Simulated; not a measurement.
## Geometry relaxation of Si24O47 (charge +2) (part 1 of 2)

- system: Si24O47 (defect cell, 71 atoms in the cell, total charge +2)
- method: DFT, PBEsol, PAW, plane waves

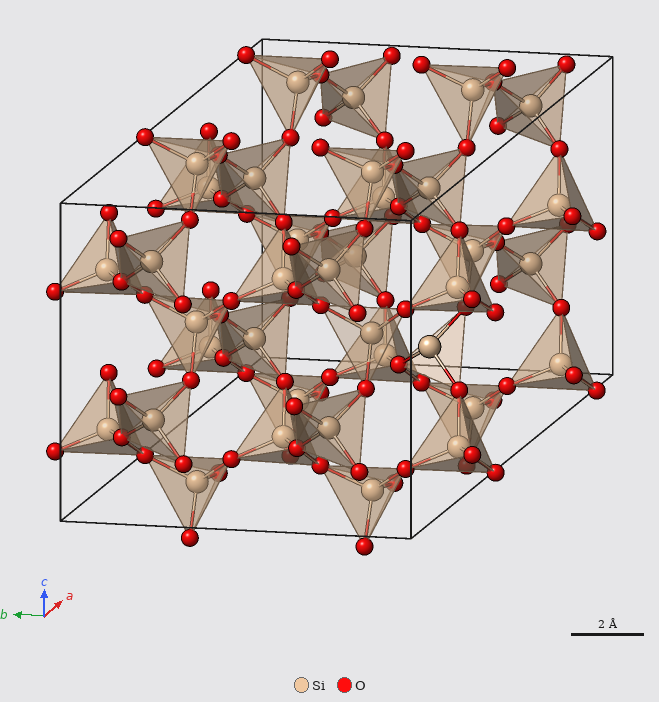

Figure 1. The structure as given in the input (polyhedral view of the cell of the calculation, seen at an oblique angle; polyhedra are completed across the faces of the cell). An atom can appear more than once, as a periodic image.

## The input
```yaml
crystal:
  lattice:
    - [9.901639, 0.000000, 0.000000]
    - [-4.950819, 8.575071, 0.000000]
    - [0.000000, 0.000000, 10.885880]
  atoms:
    - { symbol: Si, position: [0.235027, 0.999875, 0.167867] }
    - { symbol: Si, position: [0.234108, 0.002671, 0.669882] }
    - { symbol: Si, position: [0.239240, 0.501926, 0.169840] }
    - { symbol: Si, position: [0.236893, 0.500747, 0.668004] }
    - { symbol: Si, position: [0.735424, 0.996221, 0.168901] }
    - { symbol: Si, position: [0.735522, 0.001785, 0.669430] }
    - { symbol: Si, position: [0.739143, 0.499366, 0.168851] }
    - { symbol: Si, position: [0.735423, 0.501827, 0.666024] }
    - { symbol: Si, position: [0.000495, 0.234430, 0.335749] }
    - { symbol: Si, position: [0.000130, 0.234211, 0.832747] }
    - { symbol: Si, position: [0.997868, 0.734069, 0.333797] }
    - { symbol: Si, position: [0.997396, 0.738515, 0.832367] }
    - { symbol: Si, position: [0.500594, 0.235043, 0.332804] }
    - { symbol: Si, position: [0.500420, 0.236989, 0.831872] }
    - { symbol: Si, position: [0.493845, 0.731170, 0.334343] }
    - { symbol: Si, position: [0.498651, 0.733311, 0.836062] }
    - { symbol: Si, position: [0.267871, 0.263886, 0.000617] }
    - { symbol: Si, position: [0.260333, 0.261712, 0.498105] }
    - { symbol: Si, position: [0.265836, 0.763357, 0.999916] }
    - { symbol: Si, position: [0.265429, 0.765153, 0.502657] }
    - { symbol: Si, position: [0.767976, 0.266080, 0.000653] }
    - { symbol: Si, position: [0.763960, 0.264835, 0.496923] }
    - { symbol: Si, position: [0.763924, 0.762692, 0.999112] }
    - { symbol: Si, position: [0.769191, 0.767284, 0.500272] }
    - { symbol: O, position: [0.204820, 0.133211, 0.106344] }
    - { symbol: O, position: [0.207420, 0.134808, 0.607195] }
    - { symbol: O, position: [0.207771, 0.631894, 0.108185] }
    - { symbol: O, position: [0.204752, 0.630333, 0.607190] }
    - { symbol: O, position: [0.708215, 0.133538, 0.107441] }
    - { symbol: O, position: [0.707809, 0.135432, 0.610188] }
    - { symbol: O, position: [0.707602, 0.638612, 0.107508] }
    - { symbol: O, position: [0.703731, 0.628473, 0.610506] }
    - { symbol: O, position: [0.368594, 0.074657, 0.272431] }
    - { symbol: O, position: [0.366372, 0.072407, 0.776731] }
    - { symbol: O, position: [0.366248, 0.570714, 0.273356] }
    - { symbol: O, position: [0.367514, 0.574606, 0.773823] }
    - { symbol: O, position: [0.866151, 0.070118, 0.275407] }
    - { symbol: O, position: [0.866041, 0.075270, 0.774273] }
    - { symbol: O, position: [0.866058, 0.571721, 0.272044] }
    - { symbol: O, position: [0.865728, 0.573373, 0.774438] }
    - { symbol: O, position: [0.426200, 0.292854, 0.939184] }
    - { symbol: O, position: [0.428406, 0.791478, 0.440109] }
    - { symbol: O, position: [0.428681, 0.795136, 0.941481] }
    - { symbol: O, position: [0.924779, 0.289558, 0.439266] }
    - { symbol: O, position: [0.922331, 0.296178, 0.942814] }
    - { symbol: O, position: [0.926790, 0.792734, 0.440628] }
    - { symbol: O, position: [0.926313, 0.792108, 0.937786] }
    - { symbol: O, position: [0.135790, 0.206809, 0.390669] }
    - { symbol: O, position: [0.135422, 0.210584, 0.893846] }
    - { symbol: O, position: [0.129041, 0.702124, 0.392858] }
    - { symbol: O, position: [0.135713, 0.708993, 0.893528] }
    - { symbol: O, position: [0.630057, 0.206824, 0.392440] }
    - { symbol: O, position: [0.632707, 0.205467, 0.891721] }
    - { symbol: O, position: [0.634071, 0.710230, 0.390758] }
    - { symbol: O, position: [0.635636, 0.710031, 0.894215] }
    - { symbol: O, position: [0.070739, 0.365636, 0.228229] }
    - { symbol: O, position: [0.071308, 0.368437, 0.725341] }
    - { symbol: O, position: [0.075825, 0.868655, 0.231794] }
    - { symbol: O, position: [0.073205, 0.867971, 0.722745] }
    - { symbol: O, position: [0.578658, 0.367913, 0.229005] }
    - { symbol: O, position: [0.574888, 0.365784, 0.728357] }
    - { symbol: O, position: [0.572072, 0.864674, 0.226094] }
    - { symbol: O, position: [0.573939, 0.870087, 0.725130] }
    - { symbol: O, position: [0.292954, 0.427007, 0.055386] }
    - { symbol: O, position: [0.293681, 0.425959, 0.559387] }
    - { symbol: O, position: [0.291064, 0.926065, 0.061589] }
    - { symbol: O, position: [0.295139, 0.929354, 0.563609] }
    - { symbol: O, position: [0.793443, 0.426877, 0.057824] }
    - { symbol: O, position: [0.789811, 0.422567, 0.558317] }
    - { symbol: O, position: [0.791425, 0.926047, 0.061553] }
    - { symbol: O, position: [0.794420, 0.925649, 0.560814] }
  symmetry: { detect: false }
kpoints:
  mp_grid: { grid: [1, 1, 1], shift: [0.25, 0.25, 0.25] }
hamiltonian:
  xc: pbesol
total_charge: 2
scf:
  occupations: { method: fermi_dirac, width: 0.01 }
relax:
  f_tol: 0.03
  max_steps: 80
  escape_saddle: false
  adjacent_minimum: "off"
output:
  forces: true
  eigenvalues: true
  populations: true
  charged_corrections: { epsilon: 4.5 }
  write_density: true
  write_potential: true
  elf: true
  volumetric_format: npy
```

Hardware: 1 × NVIDIA H100 80GB HBM3, 4 threads of AMD EPYC, 41 GiB of memory available, shared host.

Command:
```bash
dft run in.yaml --threads 4 --pin off --max-ram 38950MiB --runs-dir r --events-out ev --progress --plain --backend cuda --devices 0, --max-vram 37GiB
```

## Output
```
Pseudopotentials: kind: paw
Functional definition: PBEsol
  exchange = pbesol_x
  correlation = pbesol_c
Crystal: 71 atoms, lattice volume = 924.290 Å³
Basis set: ecut = 420 eV, 18049 PW (Γ), exchange–correlation on 144×144×150 points (8 copies of the dense FFT grid, shifted against one another)
Bands: 259, of which v1, the nominal top of the filled ones, is band 188 counted from 1 (187 counted from 0)
Symmetry: 1 space group operations
k-points: 1
Non-local potential: Si, projectors of the file, l = 0: 2, l = 1: 2, l = 2: 2
Non-local potential: O, projectors of the file, l = 0: 2, l = 1: 2, l = 2: 1
PAW form: soft (Blöchl's): semilocal exchange-correlation on the pseudo side does not see the compensation charge
PAW frozen core: Si, regenerated for the run's functional, and the local potential with it (the file was generated under x = pbe(κ = 0.804, μ = 0.2195149727645171), c = pbe(β = 0.06672455060314922))
PAW frozen core: O, regenerated for the run's functional, and the local potential with it (the file was generated under x = pbe(κ = 0.804, μ = 0.2195149727645171), c = pbe(β = 0.06672455060314922))
PAW one-centre angular grid: Si, 110 points (default); XC on 64 Gauss nodes
PAW one-centre angular grid: O, 110 points (default); XC on 64 Gauss nodes
Initial density: superposition of atomic densities (neutral atoms scaled as one to the charged cell's electrons: chi_scale 0, normalization atom), corrected by the library's trained network
Initial wavefunctions: pseudopotential atomic-orbital guess
Functional: x = pbesol(κ = 0.804, μ = 0.12345679012345678), c = pbesol(β = 0.046)
SCF iter   1: F=—  HF=-41361.105021 eV  |F-HF|=—  |Δ(HF+E_count)|=         —  Δρ=1.46e-2  dr2=9.28e0  ethr=1.77e-3  ⟨swp⟩=7.0  Hψ=1288  notcnv=0  defer=34
preconditioner: auto → Resta (q_TF=auto, 2.348 Å⁻¹)  ε∞=3.1  [insulator: Δε(μ)=1.918 eV  Ē_g=16.497 eV  σ=0.010 eV  W_gap=1.00  n_scr=212 (ndim 8)  ℏωp=23.7 eV  f_vac=0.118  D(μ)=0.00/eV (n_scr^D=0)  ε∞_Penn≈3.1]
SCF iter   2: F=—  HF=-41358.611578 eV  |F-HF|=—  |Δ(HF+E_count)|=    2.49e0  Δρ=8.74e-3  dr2=9.85e-1  ethr=1.77e-3  ⟨swp⟩=3.0  Hψ=400  notcnv=0  defer=67
preconditioner: auto → LDOS  [insulator: Δε(μ)=0.057 eV  Ē_g=16.392 eV  σ=0.010 eV  W_gap=0.89  n_scr=212 (ndim 8)  ℏωp=23.7 eV  f_vac=0.118  D(μ)=20.74/eV (n_scr^D=120)  ε∞_Penn≈3.1  β→1.0]
SCF iter   3: F=—  HF=-41358.512626 eV  |F-HF|=—  |Δ(HF+E_count)|=   9.90e-2  Δρ=5.79e-3  dr2=9.90e-1  ethr=2.62e-4  ⟨swp⟩=5.0  Hψ=453  notcnv=0  defer=63
SCF iter   4: F=—  HF=-41359.079109 eV  |F-HF|=—  |Δ(HF+E_count)|=   5.66e-1  Δρ=2.02e-2  dr2=9.29e0  ethr=2.62e-4  ⟨swp⟩=4.0  Hψ=307  notcnv=0  defer=63  recentre
SCF iter   5: F=—  HF=-41358.907054 eV  |F-HF|=—  |Δ(HF+E_count)|=   1.72e-1  Δρ=2.05e-2  dr2=9.35e0  ethr=2.62e-4  ⟨swp⟩=1.0  Hψ=298  notcnv=0  defer=63
SCF iter   6: F=—  HF=-41359.108448 eV  |F-HF|=—  |Δ(HF+E_count)|=   2.01e-1  Δρ=2.08e-2  dr2=9.67e0  ethr=2.62e-4  ⟨swp⟩=2.0  Hψ=198  notcnv=0  defer=63
SCF iter   7: F=—  HF=-41359.153648 eV  |F-HF|=—  |Δ(HF+E_count)|=   4.52e-2  Δρ=2.08e-2  dr2=9.78e0  ethr=2.62e-4  ⟨swp⟩=1.0  Hψ=196  notcnv=0  defer=63
SCF iter   8: F=—  HF=-41359.182328 eV  |F-HF|=—  |Δ(HF+E_count)|=   2.87e-2  Δρ=2.10e-2  dr2=9.90e0  ethr=2.62e-4  ⟨swp⟩=1.0  Hψ=196  notcnv=0  defer=63
SCF iter   9: F=—  HF=-41358.946344 eV  |F-HF|=—  |Δ(HF+E_count)|=   2.36e-1  Δρ=1.93e-2  dr2=8.49e0  ethr=2.62e-4  ⟨swp⟩=2.0  Hψ=199  notcnv=0  defer=63
SCF iter  10: F=—  HF=-41358.859055 eV  |F-HF|=—  |Δ(HF+E_count)|=   8.73e-2  Δρ=1.92e-2  dr2=8.18e0  ethr=2.62e-4  ⟨swp⟩=2.0  Hψ=198  notcnv=0  defer=63
SCF iter  11: F=—  HF=-41359.085585 eV  |F-HF|=—  |Δ(HF+E_count)|=   2.27e-1  Δρ=2.04e-2  dr2=9.25e0  ethr=2.62e-4  ⟨swp⟩=2.0  Hψ=202  notcnv=0  defer=63
SCF iter  12: F=—  HF=-41358.773998 eV  |F-HF|=—  |Δ(HF+E_count)|=   3.12e-1  Δρ=1.93e-2  dr2=8.17e0  ethr=2.62e-4  ⟨swp⟩=2.0  Hψ=300  notcnv=0  defer=63
SCF iter  13: F=—  HF=-41358.508399 eV  |F-HF|=—  |Δ(HF+E_count)|=   2.66e-1  Δρ=1.07e-2  dr2=3.44e0  ethr=2.62e-4  ⟨swp⟩=2.0  Hψ=203  notcnv=0  defer=63
SCF iter  14: F=—  HF=-41358.949916 eV  |F-HF|=—  |Δ(HF+E_count)|=   4.42e-1  Δρ=1.10e-2  dr2=3.47e0  ethr=2.62e-4  ⟨swp⟩=4.0  Hψ=332  notcnv=0  defer=63
SCF iter  15: F=—  HF=-41358.521525 eV  |F-HF|=—  |Δ(HF+E_count)|=   4.28e-1  Δρ=6.49e-3  dr2=1.29e0  ethr=2.62e-4  ⟨swp⟩=3.0  Hψ=306  notcnv=0  defer=67
SCF iter  16: F=—  HF=-41358.449314 eV  |F-HF|=—  |Δ(HF+E_count)|=   7.22e-2  Δρ=5.80e-3  dr2=1.15e0  ethr=2.62e-4  ⟨swp⟩=2.0  Hψ=196  notcnv=0  defer=67
SCF iter  17: F=—  HF=-41358.432784 eV  |F-HF|=—  |Δ(HF+E_count)|=   1.65e-2  Δρ=2.58e-3  dr2=2.05e-1  ethr=2.62e-4  ⟨swp⟩=1.0  Hψ=192  notcnv=0  defer=67
SCF iter  18: F=—  HF=-41358.425578 eV  |F-HF|=—  |Δ(HF+E_count)|=   7.21e-3  Δρ=8.88e-4  dr2=1.09e-2  ethr=5.44e-5  ⟨swp⟩=2.0  Hψ=195  notcnv=0  defer=67
SCF iter  19: F=—  HF=-41358.426411 eV  |F-HF|=—  |Δ(HF+E_count)|=   8.33e-4  Δρ=6.38e-4  dr2=6.42e-3  ethr=2.89e-6  ⟨swp⟩=2.0  Hψ=260  notcnv=0  defer=67
SCF iter  20: F=—  HF=-41358.430480 eV  |F-HF|=—  |Δ(HF+E_count)|=   4.07e-3  Δρ=2.98e-3  dr2=2.92e-1  ethr=1.71e-6  ⟨swp⟩=2.0  Hψ=195  notcnv=0  defer=67  recentre
relax step   1: F+E_penalty+E_count = -41358.42559372 eV  Δ(F+E_penalty+E_count) = +0.000e0 eV  max|allowed force component| = 3.857e0 eV/Å  Δτ_max = 0.0000 Å  (26 SCF iters, dr2 threshold 2.25e-5 eV, accepted)
Initial density: handed on by an earlier stage of this run
Initial wavefunctions: those handed on with the density
preconditioner: auto → Resta (q_TF=auto, 2.348 Å⁻¹)  ε∞=3.1  [insulator: Δε(μ)=0.343 eV  Ē_g=16.422 eV  σ=0.010 eV  W_gap=1.00  n_scr=212 (ndim 8)  ℏωp=23.7 eV  f_vac=0.117  D(μ)=0.00/eV (n_scr^D=0)  ε∞_Penn≈3.1]
preconditioner: auto → LDOS  [insulator: Δε(μ)=0.060 eV  Ē_g=16.400 eV  σ=0.010 eV  W_gap=0.91  n_scr=212 (ndim 8)  ℏωp=23.7 eV  f_vac=0.118  D(μ)=18.04/eV (n_scr^D=96)  ε∞_Penn≈3.1  β→1.0]
relax step   2: F+E_penalty+E_count = -41359.47770728 eV  Δ(F+E_penalty+E_count) = -1.052e0 eV  max|allowed force component| = 2.276e0 eV/Å  Δτ_max = 0.0460 Å  (10 SCF iters, dr2 threshold 1.00e-4 eV, accepted)
preconditioner: auto → Resta (q_TF=auto, 2.348 Å⁻¹)  ε∞=3.1  [insulator: Δε(μ)=1.739 eV  Ē_g=16.466 eV  σ=0.010 eV  W_gap=1.00  n_scr=212 (ndim 8)  ℏωp=23.7 eV  f_vac=0.118  D(μ)=0.00/eV (n_scr^D=0)  ε∞_Penn≈3.1]
relax step   3: F+E_penalty+E_count = -41361.28103038 eV  Δ(F+E_penalty+E_count) = -1.803e0 eV  max|allowed force component| = 2.455e0 eV/Å  Δτ_max = 0.1988 Å  (6 SCF iters, dr2 threshold 1.00e-4 eV, accepted)
preconditioner: auto → Resta (q_TF=auto, 2.348 Å⁻¹)  ε∞=3.1  [insulator: Δε(μ)=2.686 eV  Ē_g=16.444 eV  σ=0.010 eV  W_gap=1.00  n_scr=212 (ndim 8)  ℏωp=23.7 eV  f_vac=0.120  D(μ)=0.00/eV (n_scr^D=0)  ε∞_Penn≈3.1]
relax step   4: F+E_penalty+E_count = -41362.16965917 eV  Δ(F+E_penalty+E_count) = -8.886e-1 eV  max|allowed force component| = 1.628e0 eV/Å  Δτ_max = 0.2000 Å  (6 SCF iters, dr2 threshold 1.00e-4 eV, accepted)
preconditioner: auto → Resta (q_TF=auto, 2.348 Å⁻¹)  ε∞=3.1  [insulator: Δε(μ)=4.202 eV  Ē_g=16.453 eV  σ=0.010 eV  W_gap=1.00  n_scr=212 (ndim 8)  ℏωp=23.7 eV  f_vac=0.122  D(μ)=0.00/eV (n_scr^D=0)  ε∞_Penn≈3.1]
relax step   5: F+E_penalty+E_count = -41362.72065353 eV  Δ(F+E_penalty+E_count) = -5.510e-1 eV  max|allowed force component| = 6.153e-1 eV/Å  Δτ_max = 0.2000 Å  (6 SCF iters, dr2 threshold 1.00e-4 eV, accepted)
preconditioner: auto → Resta (q_TF=auto, 2.348 Å⁻¹)  ε∞=3.1  [insulator: Δε(μ)=4.433 eV  Ē_g=16.455 eV  σ=0.010 eV  W_gap=1.00  n_scr=212 (ndim 8)  ℏωp=23.7 eV  f_vac=0.124  D(μ)=0.00/eV (n_scr^D=0)  ε∞_Penn≈3.1]
relax step   6: F+E_penalty+E_count = -41362.91062066 eV  Δ(F+E_penalty+E_count) = -1.900e-1 eV  max|allowed force component| = 4.846e-1 eV/Å  Δτ_max = 0.2000 Å  (6 SCF iters, dr2 threshold 5.41e-5 eV, accepted)
preconditioner: auto → Resta (q_TF=auto, 2.348 Å⁻¹)  ε∞=3.1  [insulator: Δε(μ)=4.557 eV  Ē_g=16.454 eV  σ=0.010 eV  W_gap=1.00  n_scr=212 (ndim 8)  ℏωp=23.7 eV  f_vac=0.126  D(μ)=0.00/eV (n_scr^D=0)  ε∞_Penn≈3.1]
relax step   7: F+E_penalty+E_count = -41363.13243045 eV  Δ(F+E_penalty+E_count) = -2.218e-1 eV  max|allowed force component| = 4.226e-1 eV/Å  Δτ_max = 0.1948 Å  (6 SCF iters, dr2 threshold 3.36e-5 eV, accepted)
preconditioner: auto → Resta (q_TF=auto, 2.348 Å⁻¹)  ε∞=3.1  [insulator: Δε(μ)=4.634 eV  Ē_g=16.462 eV  σ=0.010 eV  W_gap=1.00  n_scr=212 (ndim 8)  ℏωp=23.7 eV  f_vac=0.128  D(μ)=0.00/eV (n_scr^D=0)  ε∞_Penn≈3.1]
relax step   8: F+E_penalty+E_count = -41363.39407348 eV  Δ(F+E_penalty+E_count) = -2.616e-1 eV  max|allowed force component| = 7.107e-1 eV/Å  Δτ_max = 0.2000 Å  (6 SCF iters, dr2 threshold 1.00e-4 eV, accepted)
preconditioner: auto → Resta (q_TF=auto, 2.348 Å⁻¹)  ε∞=3.1  [insulator: Δε(μ)=4.692 eV  Ē_g=16.490 eV  σ=0.010 eV  W_gap=1.00  n_scr=212 (ndim 8)  ℏωp=23.7 eV  f_vac=0.131  D(μ)=0.00/eV (n_scr^D=0)  ε∞_Penn≈3.1]
relax step   9: F+E_penalty+E_count = -41363.44587571 eV  Δ(F+E_penalty+E_count) = -5.180e-2 eV  max|allowed force component| = 1.359e0 eV/Å  Δτ_max = 0.1980 Å  (6 SCF iters, dr2 threshold 1.00e-4 eV, accepted)
preconditioner: auto → Resta (q_TF=auto, 2.348 Å⁻¹)  ε∞=3.1  [insulator: Δε(μ)=4.738 eV  Ē_g=16.521 eV  σ=0.010 eV  W_gap=1.00  n_scr=212 (ndim 8)  ℏωp=23.7 eV  f_vac=0.132  D(μ)=0.00/eV (n_scr^D=0)  ε∞_Penn≈3.1]
  greatest PAW one-centre occupation: 0.866 electrons in one spin orbital (limit 2), on the O atom at site 47 (counted from 0), in its partial waves of l = 0
relax step  10: F+E_penalty+E_count = -41363.63621795 eV  Δ(F+E_penalty+E_count) = -1.903e-1 eV  max|allowed force component| = 9.416e-2 eV/Å  Δτ_max = 0.1503 Å  (6 SCF iters, dr2 threshold 1.00e-4 eV, accepted)
SCF iter   1: F=—  HF=-41363.668231 eV  |F-HF|=—  |Δ(HF+E_count)|=         —  Δρ=3.35e-3  dr2=6.60e-2  ethr=2.04e-4  ⟨swp⟩=3.0  Hψ=502  notcnv=0  defer=67
preconditioner: auto → Resta (q_TF=auto, 2.348 Å⁻¹)  ε∞=3.1  [insulator: Δε(μ)=4.689 eV  Ē_g=16.507 eV  σ=0.010 eV  W_gap=1.00  n_scr=212 (ndim 8)  ℏωp=23.7 eV  f_vac=0.132  D(μ)=0.00/eV (n_scr^D=0)  ε∞_Penn≈3.1]
SCF iter   2: F=—  HF=-41363.651859 eV  |F-HF|=—  |Δ(HF+E_count)|=   1.64e-2  Δρ=1.79e-3  dr2=1.89e-2  ethr=1.75e-5  ⟨swp⟩=2.0  Hψ=302  notcnv=0  defer=67
SCF iter   3: F=—  HF=-41363.647197 eV  |F-HF|=—  |Δ(HF+E_count)|=   4.66e-3  Δρ=4.45e-4  dr2=1.23e-3  ethr=5.03e-6  ⟨swp⟩=2.0  Hψ=337  notcnv=0  defer=67
SCF iter   4: F=—  HF=-41363.646722 eV  |F-HF|=—  |Δ(HF+E_count)|=   4.75e-4  Δρ=1.35e-4  dr2=1.05e-4  ethr=3.27e-7  ⟨swp⟩=2.0  Hψ=380  notcnv=0  defer=67
SCF iter   5: F=—  HF=-41363.646739 eV  |F-HF|=—  |Δ(HF+E_count)|=   1.72e-5  Δρ=3.65e-5  dr2=1.23e-5  ethr=2.78e-8  ⟨swp⟩=2.0  Hψ=333  notcnv=0  defer=67
SCF iter   6: F=—  HF=-41363.647772 eV  |F-HF|=—  |Δ(HF+E_count)|=   1.03e-3  Δρ=1.92e-5  dr2=2.92e-6  ethr=3.27e-9  ⟨swp⟩=2.0  Hψ=380  notcnv=0  defer=67
SCF iter   7: F=—  HF=-41363.647773 eV  |F-HF|=—  |Δ(HF+E_count)|=   6.67e-7  Δρ=6.30e-6  dr2=3.20e-7  ethr=7.76e-10  ⟨swp⟩=2.0  Hψ=380  notcnv=0  defer=67
SCF iter   8: F=-41363.647773 eV  HF=-41363.647773 eV  |F-HF|=1.73e-8  |Δ(HF+E_count)|=   2.01e-7  Δρ=1.97e-6  dr2=3.53e-8  ethr=2.66e-11  ⟨swp⟩=21.0  Hψ=2672  notcnv=0
SCF 11 converged in 8 iterations: F = -41363.647773 eV  dr2 = 3.53e-8
relax step  11: F+E_penalty+E_count = -41363.64777309 eV  Δ(F+E_penalty+E_count) = -1.156e-2 eV  max|allowed force component| = 6.802e-2 eV/Å  Δτ_max = 0.0428 Å  (8 SCF iters, accepted)
SCF iter   1: F=—  HF=-41363.650243 eV  |F-HF|=—  |Δ(HF+E_count)|=         —  Δρ=1.25e-3  dr2=8.59e-3  ethr=2.28e-5  ⟨swp⟩=3.0  Hψ=502  notcnv=0  defer=67
preconditioner: auto → Resta (q_TF=auto, 2.348 Å⁻¹)  ε∞=3.1  [insulator: Δε(μ)=4.715 eV  Ē_g=16.503 eV  σ=0.010 eV  W_gap=1.00  n_scr=212 (ndim 8)  ℏωp=23.7 eV  f_vac=0.132  D(μ)=0.00/eV (n_scr^D=0)  ε∞_Penn≈3.1]
SCF iter   2: F=—  HF=-41363.648274 eV  |F-HF|=—  |Δ(HF+E_count)|=   1.97e-3  Δρ=6.67e-4  dr2=2.45e-3  ethr=2.29e-6  ⟨swp⟩=1.0  Hψ=298  notcnv=0  defer=67
SCF iter   3: F=—  HF=-41363.647907 eV  |F-HF|=—  |Δ(HF+E_count)|=   3.68e-4  Δρ=1.17e-4  dr2=7.93e-5  ethr=6.52e-7  ⟨swp⟩=2.0  Hψ=334  notcnv=0  defer=67
SCF iter   4: F=—  HF=-41363.648714 eV  |F-HF|=—  |Δ(HF+E_count)|=   8.08e-4  Δρ=4.51e-5  dr2=1.27e-5  ethr=2.11e-8  ⟨swp⟩=2.0  Hψ=379  notcnv=0  defer=67
SCF iter   5: F=—  HF=-41363.648716 eV  |F-HF|=—  |Δ(HF+E_count)|=   1.40e-6  Δρ=1.55e-5  dr2=1.83e-6  ethr=3.37e-9  ⟨swp⟩=2.0  Hψ=364  notcnv=0  defer=67
SCF iter   6: F=—  HF=-41363.648716 eV  |F-HF|=—  |Δ(HF+E_count)|=   5.77e-7  Δρ=6.59e-6  dr2=3.42e-7  ethr=4.86e-10  ⟨swp⟩=2.0  Hψ=358  notcnv=0  defer=67
SCF iter   7: F=-41363.648716 eV  HF=-41363.648716 eV  |F-HF|=1.77e-8  |Δ(HF+E_count)|=   3.41e-8  Δρ=1.40e-6  dr2=1.60e-8  ethr=2.66e-11  ⟨swp⟩=19.0  Hψ=2611  notcnv=0
SCF 12 converged in 7 iterations: F = -41363.648716 eV  dr2 = 1.60e-8
relax step  12: F+E_penalty+E_count = -41363.64871631 eV  Δ(F+E_penalty+E_count) = -9.432e-4 eV  max|allowed force component| = 1.188e-2 eV/Å  Δτ_max = 0.0149 Å  (7 SCF iters, accepted)
```

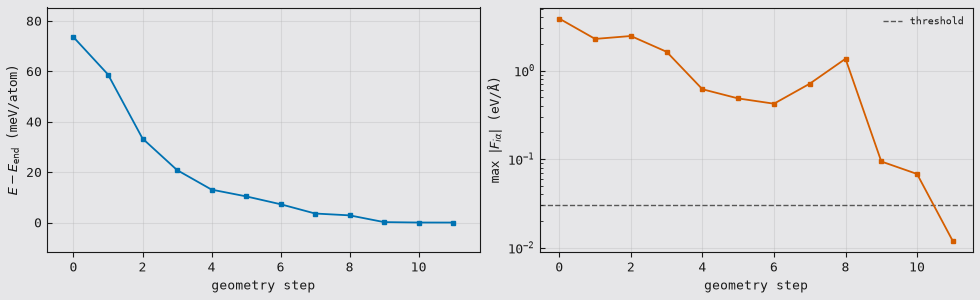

Figure 2. Progress of the relaxation, step by step (the first geometry is step 0 here and step 1 in the log).

Cost: the PBEsol relaxation behind this (71 atoms in its input) needed 25 s of wall time on one NVIDIA H100 GPU, with 4 threads of AMD EPYC 7R13. The machine was shared with other jobs. The program was a development build.
